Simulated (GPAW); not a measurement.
# 2H-CrSTe monolayer: work function by functional and basis, part 2 of 2

Wanted: work functions and dipole of 2H-CrSTe monolayer, with the cost of each level.

GPAW 26.7.0; GPAW, PAW setups; layer in a repeated cell with vacuum, relaxation of atoms and in-plane cell (the session's first sound run).

So far, upper work function (eV): step 3 (plane waves, PBE) 5.64; step 4 (self-consistent run: xc = "revPBE") 5.55; step 5 (self-consistent run: xc = "RPBE") 5.55; step 6 (self-consistent run: xc = "vdW-DF2", GPAW, PAW setups, GPAW) 6.05; step 7 (OptPBE vdW: xc = "optPBE-vdW", GPAW, PAW setups, GPAW) 5.89.

## (8) Self-consistent run: xc = "LDA"

Level of this step: GPAW, PAW setups; slab in vacuum (GPAW).

The same geometry under LDA, to see how far the functional moves the levels against the vacuum.

run.py

```python
import json
import numpy as np
from ase import Atoms
from gpaw import GPAW, PW

slab = Atoms(
    ['Te', 'Cr', 'S'],
    positions=[
        [0.00000, 1.88768, 7.00000],
        [-0.00000, -0.00000, 8.81299],
        [0.00000, 1.88768, 10.17627]],
    cell=[[3.26957, -0.0, 0.0], [-1.63478, 2.83153, 0.0], [0.0, 0.0, 17.1763]],
    pbc=[True, True, False])

slab.calc = GPAW(mode=PW(400), xc='LDA', kpts={'size': (9, 9, 1), 'gamma': True},
                 occupations={'name': 'fermi-dirac', 'width': 0.05}, nbands='160%',
                 convergence={'density': 1e-05}, maxiter=200,
                 poissonsolver={'dipolelayer': 'xy'},
                 symmetry={'tolerance': 1e-3}, txt='slab.txt')
result = {}
energy = slab.get_potential_energy()
fermi = slab.calc.get_fermi_level()
v = slab.calc.get_electrostatic_potential().mean((0, 1)) - fermi
n = slab.calc.get_pseudo_density().mean((0, 1))
L = slab.cell[2, 2]
z = np.arange(len(v)) * L / len(v)
low, high = slab.positions[:, 2].min(), slab.positions[:, 2].max()
below, above = np.interp([low - 4.8, high + 4.8], z, v)
slopes = [np.interp(x, z, np.gradient(v, z)) for x in (low - 4.8, high + 4.8)]
eps = np.array([[slab.calc.get_eigenvalues(k, s) for k in range(len(slab.calc.get_ibz_k_points()))]
                for s in range(slab.calc.get_number_of_spins())]) - fermi
top, bottom = eps[eps < 0].max(), eps[eps > 0].min()
dipole = slab.get_dipole_moment()[2]
print(f'energy {energy:.4f} eV, Fermi level {fermi:.4f} eV, dipole {dipole:.5f} e A')
print(f'potential 4.8 A off the faces, from the Fermi level: lower {below:.4f} eV, upper {above:.4f} eV')
print(f'slope of the potential there: lower {slopes[0]:.5f}, upper {slopes[1]:.5f} eV/A')
print(f'nearest levels on the mesh: {top:.4f} and {bottom:.4f} eV')
print('magnetic moment', round(slab.get_magnetic_moment(), 3))
result.update(energy=energy, fermi=fermi, dipole=dipole, below=below, above=above, slopes=slopes, edges=[top, bottom],
              z=z.tolist(), v=v.tolist(), n=n.tolist(), positions=slab.positions.tolist(),
              forces=slab.get_forces(apply_constraint=False).tolist(), moments=slab.get_magnetic_moments().tolist())
json.dump(result, open('result.json', 'w'))
```

Run with:

```console
> OMP_NUM_THREADS=1 OPENBLAS_NUM_THREADS=1 python run.py
```

Output:

```text
energy -20.0030 eV, Fermi level -0.4017 eV, dipole -0.07830 e A
potential 4.8 A off the faces, from the Fermi level: lower 4.3432 eV, upper 5.8712 eV
slope of the potential there: lower -0.00026, upper 0.00005 eV/A
nearest levels on the mesh: -0.1343 and 0.1257 eV
magnetic moment 0.0
```

Run time: 10 s. Hardware: 1 thread of AMD EPYC 9R14 (Zen 4), shared host; peak memory 0.16 GiB.

This step gave:

```
dipole along the normal                    : -0.07830 e·Å
levels nearest the Fermi level on the mesh : -0.1343, 0.1257 eV from the Fermi level
upper work function                        : 5.871 eV
lower work function                        : 4.343 eV
```

Electrostatic potential energy of an electron (without an applied field's), less the Fermi level, planar mean against z:

```csv
z (Å),"electrostatic potential energy of an electron (without an applied field's), less the Fermi level, planar mean (eV)"
0,5.11
1,4.34
2,4.34
3,4.34
4,4.33
5,4.05
6,-0.333
7,-25.2
8,-3.93
9,-11.9
10,-15.0
11,2.14
12,5.71
13,5.86
14,5.87
15,5.87
16,5.87
17,5.49
```

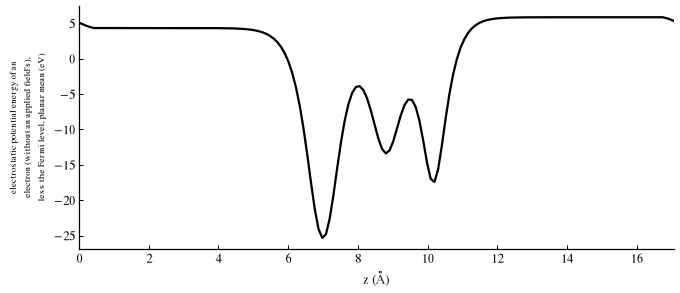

Electrostatic potential energy of an electron (without an applied field's), less the Fermi level, planar mean against z.

The upper face's work function is 5.871 eV, against 5.640 eV in the first plane-wave PBE run at this geometry.

## (9) Real-space grid: mode = "fd"

A real-space grid is a second complete basis, so it checks the plane-wave result.

run.py: that of step 8 with these lines changed.

```diff
@@ -3,3 +3,3 @@
 from ase import Atoms
-from gpaw import GPAW, PW
+from gpaw import GPAW
 
@@ -14,3 +14,3 @@
 
-slab.calc = GPAW(mode=PW(400), xc='LDA', kpts={'size': (9, 9, 1), 'gamma': True},
+slab.calc = GPAW(mode='fd', h=0.18, xc='PBE', kpts={'size': (9, 9, 1), 'gamma': True},
                  occupations={'name': 'fermi-dirac', 'width': 0.05}, nbands='160%',
```

Output:

```text
energy -17.6355 eV, Fermi level -4.8540 eV, dipole -0.08049 e A
potential 4.8 A off the faces, from the Fermi level: lower 4.0670 eV, upper 5.6407 eV
slope of the potential there: lower -0.00033, upper 0.00009 eV/A
nearest levels on the mesh: -0.1370 and 0.1327 eV
magnetic moment 0.0
```

It took 44 s on 1 thread; peak memory 0.29 GiB.

Numbers from this step:

| Item | Value |
| --- | --- |
| dipole along the normal | -0.08049 e·Å |
| levels nearest the Fermi level on the mesh | -0.1370, 0.1327 eV from the Fermi level |
| upper work function | 5.641 eV |
| lower work function | 4.067 eV |

Table of electrostatic potential energy of an electron (without an applied field's), less the Fermi level, planar mean by z:

```csv
z (Å),"electrostatic potential energy of an electron (without an applied field's), less the Fermi level, planar mean (eV)"
0,4.85
1,4.07
2,4.07
3,4.07
4,4.05
5,3.78
6,-0.619
7,-25.6
8,-4.25
9,-12.2
10,-15.3
11,1.99
12,5.48
13,5.63
14,5.64
15,5.64
16,5.64
17,5.64
```

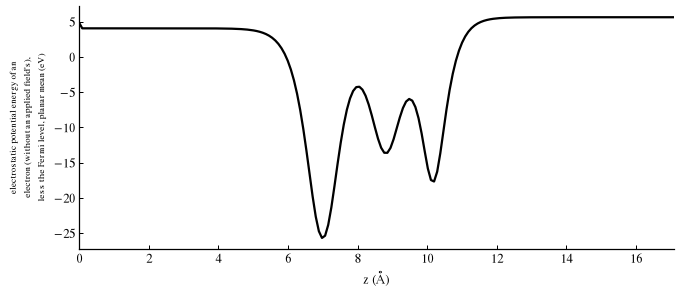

Electrostatic potential energy of an electron (without an applied field's), less the Fermi level, planar mean, plotted against z.

The upper face's work function is 5.641 eV, against 5.640 eV in the first plane-wave PBE run at this geometry.

## (10) Atomic orbitals: mode = "lcao"

Atom-centred orbitals end a few angstrom from the surface, which tests how much the density's tail matters.

run.py: that of step 9 with these lines changed.

```diff
@@ -14,4 +14,4 @@
 
-slab.calc = GPAW(mode='fd', h=0.18, xc='PBE', kpts={'size': (9, 9, 1), 'gamma': True},
-                 occupations={'name': 'fermi-dirac', 'width': 0.05}, nbands='160%',
+slab.calc = GPAW(mode='lcao', basis='dzp', h=0.18, xc='PBE', kpts={'size': (9, 9, 1), 'gamma': True},
+                 occupations={'name': 'fermi-dirac', 'width': 0.05}, nbands='120%',
                  convergence={'density': 1e-05}, maxiter=200,
```

Output:

```text
energy -16.4224 eV, Fermi level -4.7583 eV, dipole -0.07096 e A
potential 4.8 A off the faces, from the Fermi level: lower 4.0646 eV, upper 5.4520 eV
slope of the potential there: lower 0.00000, upper 0.00000 eV/A
nearest levels on the mesh: -0.0872 and 0.0898 eV
magnetic moment 0.0
```

Wall time 28 s (1 thread); peak memory 0.24 GiB.

Numbers from this step:

```yaml
dipole_along_the_normal: -0.07096 e·Å
levels_nearest_the_fermi_level_on_the_mesh: -0.08725, 0.08982 eV from the Fermi level
upper_work_function: 5.452 eV
lower_work_function: 4.065 eV
```

The upper face's work function is 5.452 eV, against 5.640 eV in the first plane-wave PBE run at this geometry.

## (11) The ladder

Times are for 1 thread of AMD EPYC 9R14 (Zen 4), shared host. The runs compared:

```csv
no.,run,upper work function (eV),lower work function (eV),time,memory (GiB)
1,pw,5.640,4.063,8.9 s,0.17
2,revPBE,5.545,3.958,7.8 s,0.17
3,RPBE,5.552,3.953,8.1 s,0.17
4,vdW DF2,6.047,4.378,13 s,0.28
5,optPBE vdW,5.890,4.278,14 s,0.28
6,LDA,5.871,4.343,10 s,0.16
7,fd,5.641,4.067,44 s,0.29
8,lcao,5.452,4.065,28 s,0.24
```

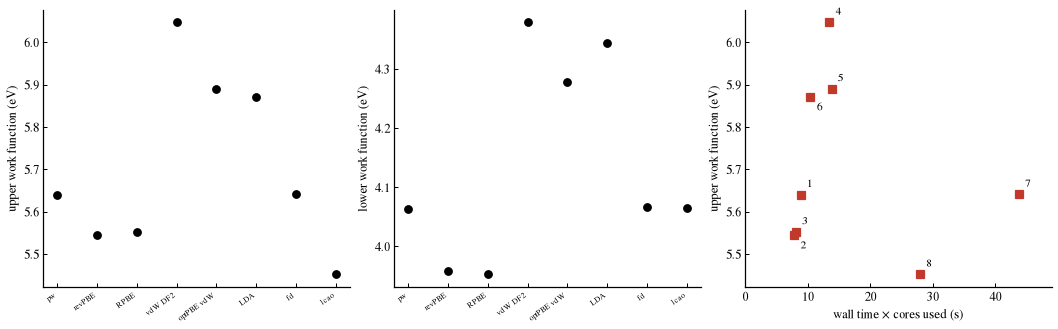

The series as plots; the last panel sets the first result against cost, with the runs numbered as in the table.

## (12) Side by side

Results and costs are gathered.

This step: comparison of work functions, dipole and cost (GPAW 26.7.0).

Ladder, by row:

```csv
step,code,"work function, upper (eV)","work function, lower (eV)",dipole (e Å),wall time (s),peak memory (GiB),threads
pw,GPAW,5.64,4.063,-0.0808,8.94,0.17,1
revPBE,GPAW,5.545,3.958,-0.08135,7.85,0.17,1
RPBE,GPAW,5.552,3.953,-0.08195,8.09,0.17,1
vdW-DF2,GPAW,6.047,4.378,-0.08547,13.35,0.28,1
optPBE-vdW,GPAW,5.89,4.278,-0.08259,13.82,0.28,1
LDA,GPAW,5.871,4.343,-0.0783,10.39,0.16,1
fd,GPAW,5.641,4.067,-0.08049,43.77,0.29,1
lcao,GPAW,5.452,4.065,-0.07096,27.93,0.24,1
```

## (13) A changed run

One more run, with changed settings.

This step: GPAW, PAW setups; slab in vacuum (GPAW 26.7.0).

run.py: that of step 10 with these lines changed.

```diff
@@ -3,3 +3,3 @@
 from ase import Atoms
-from gpaw import GPAW
+from gpaw import GPAW, PW
 
@@ -12,7 +12,7 @@
     cell=[[3.26957, -0.0, 0.0], [-1.63478, 2.83153, 0.0], [0.0, 0.0, 17.1763]],
-    pbc=[True, True, False])
+    pbc=[True, True, True])
 
-slab.calc = GPAW(mode='lcao', basis='dzp', h=0.18, xc='PBE', kpts={'size': (9, 9, 1), 'gamma': True},
-                 occupations={'name': 'fermi-dirac', 'width': 0.05}, nbands='120%',
-                 convergence={'density': 1e-05}, maxiter=200,
+slab.calc = GPAW(mode=PW(400), xc='PBE', kpts={'size': (9, 9, 1), 'gamma': True},
+                 occupations={'name': 'fermi-dirac', 'width': 0.05}, nbands='160%',
+                 convergence={'density': 1e-05}, maxiter=75,
                  poissonsolver={'dipolelayer': 'xy'},
```

Output:

```text
AssertionError
```

It took 0.86 s on 1 thread; peak memory 0.13 GiB.

The input was rejected at the start.

The fault put into the input: a dipole layer in a cell that repeats along the normal (pbc_z = true).

## (14) What came out

```
work function, upper and lower face : 5.640 and 4.063 eV
dipole along the normal             : -0.0808 e Å
```

With plane waves and PBE the work function is 5.64 eV on the upper face and 4.06 eV on the lower. The two faces differ by 1.6 eV, the step that the slab's dipole makes (e p/(ε0 A) gives 1.6 eV), so the dipole layer is needed. Over the sound runs of the table the upper face's work function spans 5.452 (lcao) to 6.047 eV (vdW-DF2). Atomic orbitals miss the plane-wave value by -0.19 eV, since they describe the tail of the density in the vacuum poorly. The relaxation of atoms and cell ran in a fully periodic cell without the dipole layer, so the atoms of this polar layer felt a small spurious field. The runs had no spin polarisation, so a magnetic state, which thin layers of d-metal atoms can have, wasn't tested. The layer's cell and atoms come from the relaxation; spin-orbit coupling and temperature are left out.

[Logs are printed without paths, hosts, clocks, repeated set-up lines and the standing remarks that a program may print on its own settings, such as how far it seeks lower states.]

[Hosts, paths, dates, database ids (printed as entryN), source tags and the programs' standing remarks are cut or masked in the printed files.]
